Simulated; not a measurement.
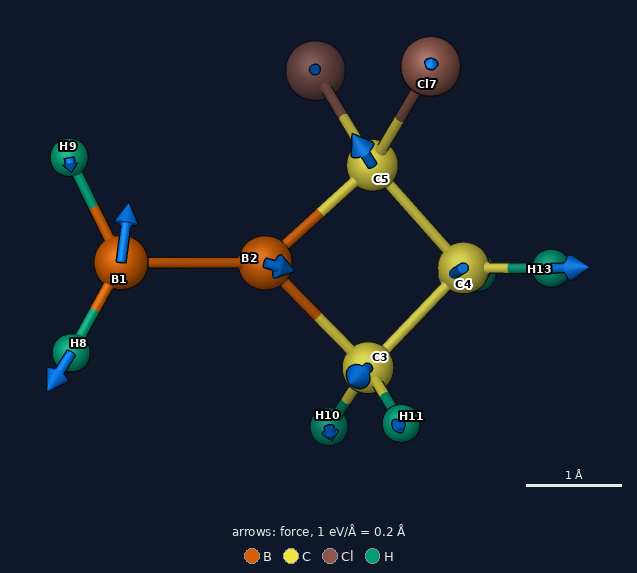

Starting geometry of C$_{3}$H$_{6}$B$_{2}$Cl$_{2}$ with the computed forces as blue arrows. Style: ball-and-stick. Shown at a tilt.

The run was meant to prepare an end point of a later path (hydrogen shift) calculation, from a guessed geometry; whether the relaxed structure still is that end point isn't judged here.

Computed with RKS PBE/6-31G* in the program. Set-up: no spin polarisation; force threshold 0.02 eV/Å; at most 50 steps.

What follows when this structure is relaxed?

It isn't relaxed: the largest force vector, on a C atom, is 4.72 eV/Å. The final displacements have little in common with the starting forces (cosine between the two patterns −0.02). The atom that moves furthest after the best rigid fit is an H atom (1.43 Å). Largest moves by element: H 1.43 Å, Cl 0.38 Å, C 0.32 Å, B 0.18 Å. Among the contacts that change: B–H 1.115 → 1.210 Å, C–H 1.037 → 1.103 Å, C–C 1.497 → 1.562 Å, C–C 1.483 → 1.543 Å. Bond angles that change, for instance: B–C–Cl 111.3° → 125.4°, C–C–H 107.0° → 119.1°, B–C–Cl 111.5° → 99.8°. Among other motions, torsion angles change about B–B by about 85°, C–C by about 25°, B–C by about 20°. Over 16 accepted moves (19 points after the start) the energy falls by 27.1 kcal/mol. Largest force component: 4.7 eV/Å at the start, 0.013 eV/Å at the end. The line search rejected the trial steps at points 9, 14, 16 of the run, counted from 0. The run took 58 s on 2 threads of Intel(R) Xeon(R) Platinum 8375C CPU @ 2.90GHz (Ice Lake), with other jobs on the host, peak memory 0.2 GiB.
